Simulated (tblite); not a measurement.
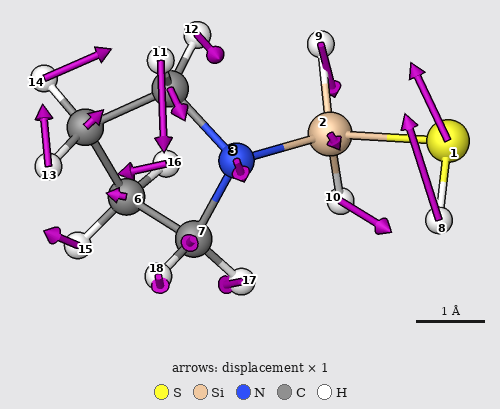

This is a relaxation of C4H11NSSi. The starting structure is drawn; purple arrows show the displacements, at their true length. The two geometries are superimposed by the best rigid fit.

The picture is a ball-and-stick view, seen at a tilt.

The calculation used tblite 0.8.0, GFN2-xTB geometry optimisation, gas phase. 

**Describe the change and its energy.**

The largest move after the best rigid fit is that of an H atom, 1.71 Å. Largest moves by element: H 1.71 Å, S 1.32 Å, C 0.65 Å, N 0.53 Å, Si 0.33 Å. Near-neighbour distances that change, for instance: N–Si 1.800 → 1.712 Å, H–S 1.406 → 1.323 Å, C–C 1.505 → 1.538 Å, C–H 1.125 → 1.097 Å. Among the angles between lasting bonds that change: Si–N–C 106.0° → 120.6°, Si–N–C 110.3° → 124.3°, Si–S–H 105.8° → 96.5°. Among other motions, torsion angles change about N–Si by about 65°, C–C by about 60°, C–C by about 50°. After 207 geometry steps the energy has fallen by 20.6 kcal/mol.

Time and hardware: a run of the GFN2-xTB geometry optimisation behind this (18 atoms in its input) needed 1.6 s of wall time on one thread of Intel Xeon Platinum 8488C, with a peak memory of 0.18 GiB. The host was shared with other jobs.
